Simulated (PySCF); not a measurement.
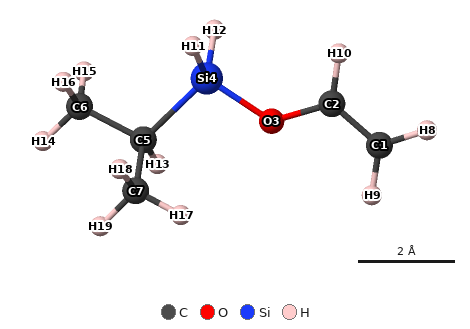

The structure as given in the input (ball-and-stick view, seen at a tilt; atoms are numbered from 1 in the order of the input). Bond lengths as drawn: C–C 1.32 to 1.53 Å, C–H 1.07 to 1.10 Å, C–O 1.35 Å, C–Si 1.90 Å, H–Si 1.47 Å and O–Si 1.63 Å.

## Excited-state calculation of C5H12OSi

System: C5H12OSi.
Method: TDDFT OPBE/pcSseg-1, vertical, gas phase, core orbitals frozen in the response (PySCF 2.14.0).

The geometry comes from this level: GFN2-xTB. It belongs to a series of runs on one base structure; here: OPBE/pcSseg-1; 12 states.

**Input**
```
{"job": {"kind": "uv", "xc": "OPBE", "basis": "pcSseg-1", "nstates": 12, "ntriplets": 5, "tda": false}, "charge": 0, "multiplicity": 1}
C      3.677973    -0.655638     0.456654
C      2.766007     0.216091     0.063687
O      1.450619    -0.071814     0.052138
Si     0.174795     0.834901    -0.396774
C     -1.306591    -0.311300    -0.089304
C     -2.593983     0.361671    -0.551244
C     -1.423433    -0.720025     1.378128
H      4.720713    -0.402035     0.457757
H      3.400276    -1.641290     0.784546
H      3.029587     1.212952    -0.269446
H      0.104971     2.057001     0.413865
H      0.291305     1.219049    -1.808674
H     -1.178434    -1.225612    -0.678841
H     -3.450035    -0.295901    -0.403890
H     -2.539279     0.621094    -1.605718
H     -2.769091     1.275819     0.011973
H     -0.513643    -1.212218     1.713084
H     -1.593771     0.153197     2.005133
H     -2.257788    -1.406690     1.520120
```

The first line tells a small driver script what to run in PySCF; the rest is the geometry in Å.

Run on 1 CPU thread, shared host.

Run as:
```bash
OMP_NUM_THREADS=1 python <driver script> task.json out
```

**What the program printed**
```
coarse grid: 15584 points
cycle   1  E = -562.0675253422  dE =  5.268e-01  |g| = 8.166e-01  |ddm| = 3.804e+00
cycle   2  E = -561.7450006761  dE =  3.225e-01  |g| = 1.466e+00  |ddm| = 2.318e+00
cycle   3  E = -562.2119778878  dE = -4.670e-01  |g| = 2.051e-01  |ddm| = 1.739e+00
cycle   4  E = -562.2193669114  dE = -7.389e-03  |g| = 8.853e-02  |ddm| = 2.221e-01
cycle   5  E = -562.2208070441  dE = -1.440e-03  |g| = 4.411e-02  |ddm| = 1.070e-01
cycle   6  E = -562.2213323338  dE = -5.253e-04  |g| = 1.066e-02  |ddm| = 4.432e-02
cycle   7  E = -562.2213600111  dE = -2.768e-05  |g| = 2.553e-03  |ddm| = 1.038e-02
cycle   8  E = -562.2213614755  dE = -1.464e-06  |g| = 8.328e-04  |ddm| = 3.011e-03
final grid: 143640 points
cycle   9  E = -562.2623285468  dE = -1.044e-04  |g| = 2.565e-02  |ddm| = 5.042e-02
cycle  10  E = -562.2618999859  dE =  4.286e-04  |g| = 5.288e-02  |ddm| = 5.733e-02
cycle  11  E = -562.2624368189  dE = -5.368e-04  |g| = 6.925e-03  |ddm| = 4.388e-02
cycle  12  E = -562.2624487810  dE = -1.196e-05  |g| = 1.982e-03  |ddm| = 7.433e-03
cycle  13  E = -562.2624496917  dE = -9.107e-07  |g| = 5.438e-04  |ddm| = 1.849e-03
cycle  14  E = -562.2624497689  dE = -7.718e-08  |g| = 9.262e-05  |ddm| = 5.554e-04
cycle  15  E = -562.2624497706  dE = -1.697e-09  |g| = 3.574e-05  |ddm| = 1.131e-04
cycle  16  E = -562.2624497709  dE = -3.132e-10  |g| = 9.352e-06  |ddm| = 3.861e-05
```

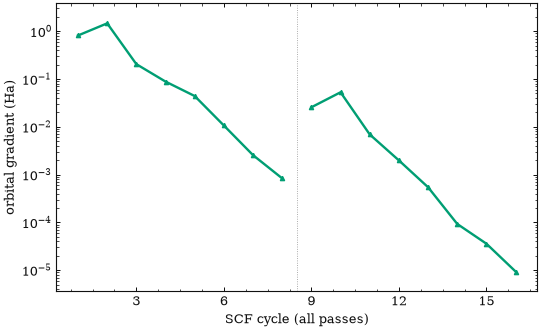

Convergence of the self-consistent field: orbital gradient against the SCF cycle. The dotted line marks the change from a coarse to the final integration grid. The first 8 cycles use a coarse grid, the final grid takes over at cycle 9, and the field converges after 16 cycles in all.

```
converged SCF energy = -562.2624497709

Static polarisability (au): isotropic 83.693, principal 63.414 80.352 107.314

Singlet excitations
state   eV       nm        f      main configurations
  1   5.6914    217.8   0.00037   H->L+1 1.00
  2   6.4746    191.5   0.03089   H->L+2 0.92
  3   6.7161    184.6   0.00327   H-1->L 0.99
  4   6.7416    183.9   0.25503   H->L 0.49, H->L+3 0.36
  5   7.0030    177.0   0.15180   H->L+3 0.62, H->L 0.24
  6   7.1258    174.0   0.02348   H-1->L+1 0.96
  7   7.4149    167.2   0.00352   H->L+4 0.97
  8   7.5095    165.1   0.01810   H->L+5 0.90
  9   7.6753    161.5   0.00429   H->L+6 0.94
 10   7.7245    160.5   0.00073   H-2->L 0.96
 11   7.8180    158.6   0.00391   H->L+7 0.76, H-3->L 0.18
 12   7.8765    157.4   0.01163   H-1->L+2 0.87

Triplet excitations (Tamm-Dancoff, eV): 4.4172 5.6002 6.4290 6.6365 6.7271
```

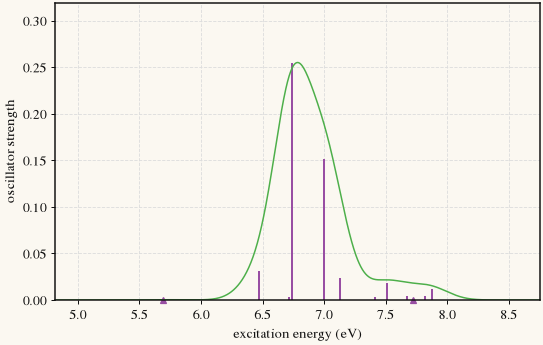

Computed excitations as sticks (degenerate states added up, dark ones marked on the axis), with a Gaussian envelope of 0.35 eV full width at half maximum, scaled to the tallest. Of the 12 states the lowest lies at 5.69 eV (f = 0.000); the strongest line is at 6.74 eV, or 184 nm (f = 0.255).

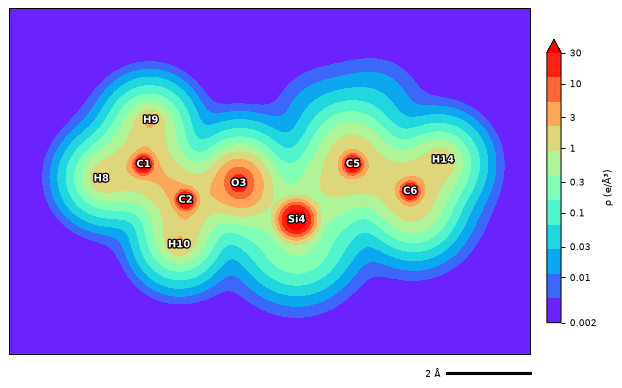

Total electron density on the plane of atoms C2, C1 and H9. Atoms in the plane: C, O, Si and H. Si–O (1.63 Å): ρ at the midpoint is about 1.1 e/Å³. C–Si (1.90 Å): ρ is about 0.94 e/Å³ halfway. C–H (1.07 Å): ρ is about 2 e/Å³ halfway.

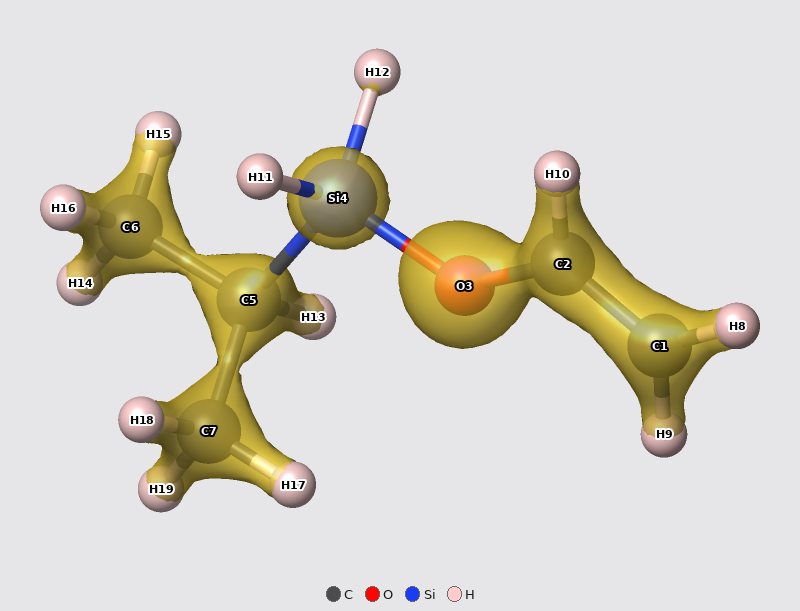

Isosurface of the electron density at 1.5 e/Å³ (yellow), seen at a tilt. At this value the surface falls into five separate pieces. It is pinched off along the Si–O (1.63 Å) and C–Si (1.90 Å) contacts. On the grid the lowest density along these lines, outside the cores, is 2.3 e/Å³ (C–C, 1.32 Å), 1.9 e/Å³ (C–O, 1.35 Å), 0.97 e/Å³ (Si–O, 1.63 Å) and 0.81 e/Å³ (C–Si, 1.90 Å).

**Results in brief**

```tsv
quantity	value
outcome	converged
total energy	−562.262450 hartree
HOMO	−5.60 eV
LUMO	−0.21 eV
dipole moment	0.84 D
mean polarisability	83.69 a.u.
lowest singlet excitation	5.69 eV
wall time	56 s
peak memory	0.69 GiB
```

**Remarks**

Settings chosen away from the usual ones: OPBE/pcSseg-1; 12 states.

Hardware used: one thread of Arm Neoverse V1. The machine was shared with other jobs.
